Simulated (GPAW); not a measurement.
# What passes: ethenedithiol between two Al chains

The transmission of ethenedithiol between two Al chains, at zero bias (PBE in GPAW, DZP basis). The grey steps count the channels that the perfect lead has open at each energy, the most that could pass. Both spins are treated alike.

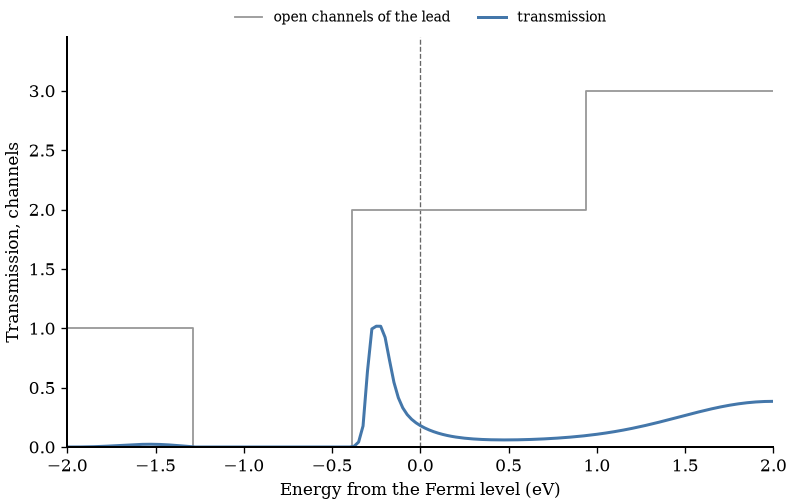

At the Fermi level the lead offers two channels for each spin, of which 0.180 gets through. That makes a conductance of 0.180 G₀ (G₀ = 2e²/h) at low temperature; averaged over the energies that count at 300 K it is 0.189 G₀. The leads are straight, evenly spaced chains, which a free chain of such atoms needn't be. Between the leads the chain isn't straight: an atom stands 1.0 Å off the axis. Semilocal functionals put molecular levels too close to the Fermi level, which as a rule makes such conductances too large.

Unless a measurement is named, the values are calculated.

Cost of the run (GPAW, transmission, PBE, LCAO, Al7HCS, 20 atoms, k-mesh 1×1×2, basis dzp, transverse mesh 1×1): 90 s of wall time on 1 thread of Intel Xeon Platinum 8488C (Sapphire Rapids), shared host.
